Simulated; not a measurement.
**What a change does: single-point calculation on CH3F2GaO**

System: CH3F2GaO.
Method of the first run: RKS revPBE-D4/def2-TZVPP.

The geometry comes from this level: PBE0-D4/def2-TZVP. Text and figures count atoms from 1; the logs count them from 0 in places.

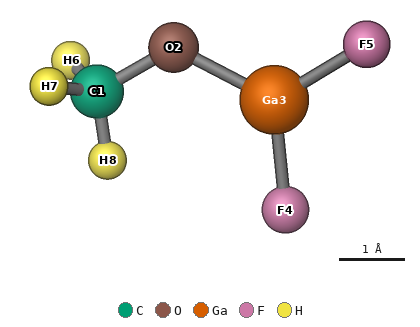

Figure 1. The input geometry (ball-and-stick view, seen at a tilt; atoms are numbered from 1 in the order of the input). Sticks mark near contacts.

**Input file, the first run**
```yaml
crystal:
  periodic: [false, false, false]
  atoms:
    - {symbol: C, position_ang: [-0.364216, -0.729588, 0.977918]}
    - {symbol: O, position_ang: [0.550157, 0.268696, 0.560305]}
    - {symbol: Ga, position_ang: [0.545030, 0.927152, -1.061412]}
    - {symbol: F, position_ang: [-0.595997, 0.385730, -2.257083]}
    - {symbol: F, position_ang: [1.675737, 2.144673, -1.540131]}
    - {symbol: H, position_ang: [-0.943315, -0.351254, 1.824814]}
    - {symbol: H, position_ang: [0.194103, -1.611212, 1.304719]}
    - {symbol: H, position_ang: [-1.061498, -1.034197, 0.190880]}
basis:
  gaussian: {orbitals: def2-TZVPP}
hamiltonian: {xc: {name: revPBE}, dispersion: d4}
output: {orbitals: {seedname: orbitals}}
```

Hardware: 4 CPU threads, shared host.

**Output (the first run)**
```
Functional definition: revPBE
  parameter kappa = 1.245
  parameter beta = 0.06672455060314922
  exchange = pbe_x(kappa = kappa, mu = beta*pi^2/3)
  correlation = pbe_c(beta = beta)
1188 factors; their error is unknown
mean field evaluation 1: about -60931.0808 eV, gradient 9.0e1 eV
mean field evaluation 2: about -60855.4509 eV, gradient 2.1e2 eV
mean field evaluation 4: about -60943.8330 eV, gradient 1.9e1 eV
mean field evaluation 8: about -60944.3245 eV, gradient 3.9e-1 eV
mean field evaluation 16: about -60944.3043 eV, gradient 1.8e-4 eV
mean field -60944.30434705 eV, -2239.6618752211 hartree, gradient 2.9e-5 eV, S^2 0.000000; 0 other end points of the search recorded, 0 dependent functions left out
reference -60944.30440013 eV, -2239.6618771717 hartree; 33, 33 occupied and 181, 181 virtual orbitals, 1188 factors
Total energy: -60944.70996429 eV, -2239.6767813797 hartree
```

The input of the second run differs as follows (lines with − go, lines with + come):
```diff
-hamiltonian: {xc: {name: revPBE}, dispersion: d4}
+hamiltonian: {xc: lda}
```

Predict how the results change.

The total energies belong to different models, so their difference says nothing on which is more stable or more accurate. The HOMO goes from −7.10 to −7.36 eV. The LUMO goes from −2.52 to −3.04 eV.

**Output (the second run)**
```
Functional definition: SPW92
  exchange = slater_x
  correlation = pw_c
1188 factors; their error is unknown
mean field evaluation 1: about -60795.9651 eV, gradient 9.2e1 eV
mean field evaluation 2: about -60712.1679 eV, gradient 2.2e2 eV
mean field evaluation 4: about -60809.0002 eV, gradient 1.9e1 eV
mean field evaluation 8: about -60809.5181 eV, gradient 4.9e-1 eV
mean field evaluation 16: about -60809.4994 eV, gradient 1.5e-4 eV
mean field -60809.49935662 eV, -2234.7078831969 hartree, gradient 2.4e-5 eV, S^2 0.000000; 0 other end points of the search recorded, 0 dependent functions left out
reference -60809.49939559 eV, -2234.7078846290 hartree; 33, 33 occupied and 181, 181 virtual orbitals, 1188 factors
Total energy: -60809.49939559 eV, -2234.7078846290 hartree
```

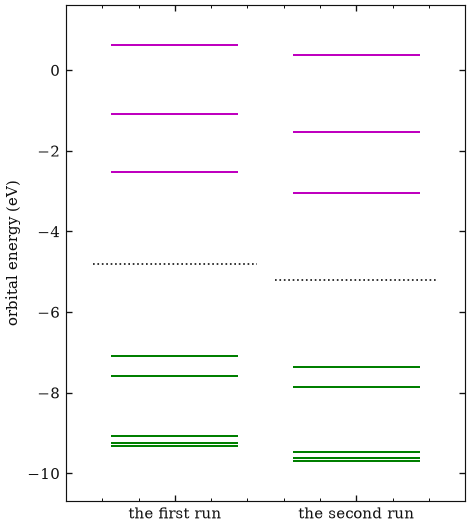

Figure 2. The five highest filled and three lowest empty orbital energies of the two runs; the dotted lines part filled from empty levels. The HOMO–LUMO gap is 4.58 eV in the first run and 4.33 eV in the second run.

**The two runs side by side**

| quantity | the first run | the second run |
| --- | --- | --- |
| outcome | converged | converged |
| total energy (hartree) | −2239.676781 | −2234.707885 |
| HOMO (eV) | −7.10 | −7.36 |
| LUMO (eV) | −2.52 | −3.04 |
| basis functions | 214 | 214 |
| wall time (shared host) | 4.7 s | 4.7 s |
